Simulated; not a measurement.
# Strength of the Sb–H bond: SbH(CH3)2 → Sb(CH3)2 + H

Species: SbH(CH3)2, singlet; Sb(CH3)2, doublet; H atom, doublet. 

Shapes, held fixed at every level: PBE0-D4/def2-TZVP. Programs: an electronic-structure code. The zero-point and thermal change to 298 K, harmonic and unscaled (PBE0-D4/def2-TZVP), is -15.1 kJ/mol.

```json
{"level": "HF/def2-TZVPP", "kind": "Hartree–Fock", "ΔH(298 K) (kJ/mol)": "+190.3", "less CCSD(T)/def2-TZVPP": "-88.6", "core time (sum over the molecules)": "–"}
{"level": "PBE-D4/def2-TZVPP", "kind": "GGA", "ΔH(298 K) (kJ/mol)": "+270.4", "less CCSD(T)/def2-TZVPP": "-8.5", "core time (sum over the molecules)": "14 s"}
{"level": "r2SCAN-D4/def2-TZVPP", "kind": "meta-GGA", "ΔH(298 K) (kJ/mol)": "+271.0", "less CCSD(T)/def2-TZVPP": "-7.9", "core time (sum over the molecules)": "26 s"}
{"level": "r2SCAN0-D4/def2-TZVPP", "kind": "global hybrid", "ΔH(298 K) (kJ/mol)": "+268.5", "less CCSD(T)/def2-TZVPP": "-10.4", "core time (sum over the molecules)": "33 s"}
{"level": "wB97M-V/def2-TZVPP", "kind": "range-separated hybrid", "ΔH(298 K) (kJ/mol)": "+277.0", "less CCSD(T)/def2-TZVPP": "-1.9", "core time (sum over the molecules)": "67 s"}
{"level": "B2PLYP/def2-TZVPP", "kind": "double hybrid", "ΔH(298 K) (kJ/mol)": "+274.1", "less CCSD(T)/def2-TZVPP": "-4.8", "core time (sum over the molecules)": "29 s"}
{"level": "CCSD(T)/def2-SVP", "kind": "coupled cluster or CI", "ΔH(298 K) (kJ/mol)": "+262.3", "less CCSD(T)/def2-TZVPP": "-16.6", "core time (sum over the molecules)": "46 s"}
{"level": "CCSD(T)/def2-TZVPP", "kind": "coupled cluster or CI", "ΔH(298 K) (kJ/mol)": "+278.9", "less CCSD(T)/def2-TZVPP": "0.0", "core time (sum over the molecules)": "17 min"}
```

The highest level, CCSD(T)/def2-TZVPP, gives ΔH(298 K) = +278.9 kJ/mol; the levels span +190.3 to +278.9. The column of differences is taken from that level and isn't an error. Hartree–Fock misses the correlation of the pair that is broken and comes out low. No measured value is set beside it here. Open shells run unrestricted unless RO is named. For atoms past krypton def2 sets carry core potentials with scalar relativity. Correlated rows may include outer-core shells of Sb, which these sets cover unevenly. Core time is wall time times threads, on shared x86 and Arm servers, and rough.

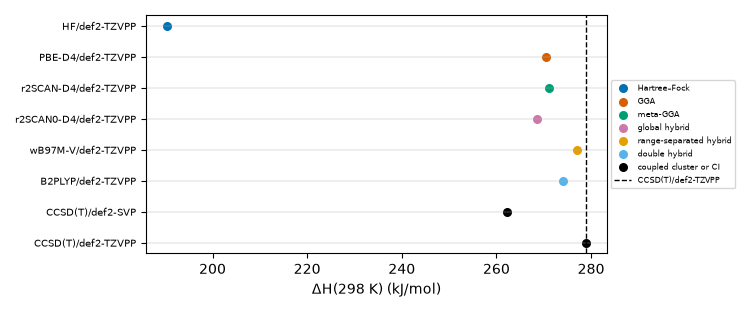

The values of the table, level by level.

Time and hardware: 23 timed runs behind this (inputs of 9 to 11 atoms) needed 2 s to 7 min of wall time each (median 5 s), on 2 to 4 threads of Arm Neoverse V2 or Intel Xeon Platinum 8488C (where recorded). Of these: PBE-D4/def2-TZVPP single point (3 runs, 9 to 10 atoms), 2 to 2.5 s each; r2SCAN0-D4/def2-TZVPP single point (3 runs, 9 to 11 atoms), 3.3 to 6.5 s each; wB97M-V/def2-TZVPP single point (3 runs, 9 to 11 atoms), 7 to 13 s each; CCSD(T)/def2-TZVPP single point (3 runs, 9 to 11 atoms), 44 s to 7 min each. The times give a sense of scale, and aren't a controlled comparison. Some hosts were shared, and the program was a development build.
